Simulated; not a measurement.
# Glassy 83P₂O₅-8BaO-8K₂O (mol %): density of states

Glassy 83P₂O₅-8BaO-8K₂O (mol %). The cell has 75 atoms. It was melted and quenched with a classical force field, then relaxed with the functional used here. Calculated with the r²SCAN functional (a plane-wave cutoff of 500 eV and the Γ point alone). The curves show what each element contributes.

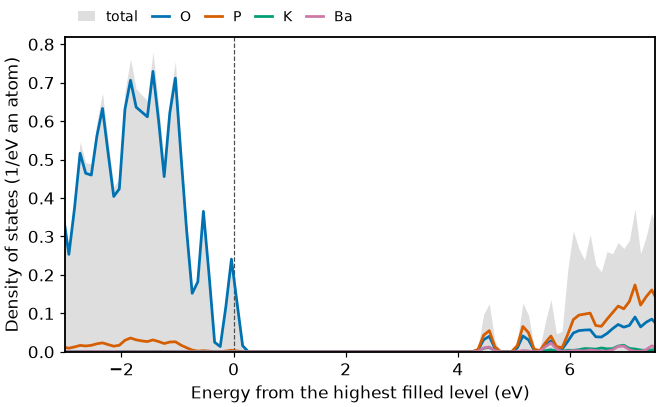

The gap between the highest filled and the lowest empty level is 4.5 eV. Only the Γ point was run; other k-points may narrow this a little. The uppermost 1.5 eV of filled states are almost all O p. The coloured curves come from projections on atomic orbitals, which miss part of the empty states. Gaps from r²SCAN are as a rule too small. Another cell of the same composition would give somewhat different levels, above all at the edges of the gap, where single levels can stand apart from the rest.

Run time: 43 s on 4 threads of Arm Neoverse V1, shared host (SCF and DOS, r2SCAN, K2BaP20O52, 75 atoms, k-mesh 1×1×1, cutoff 500 eV).
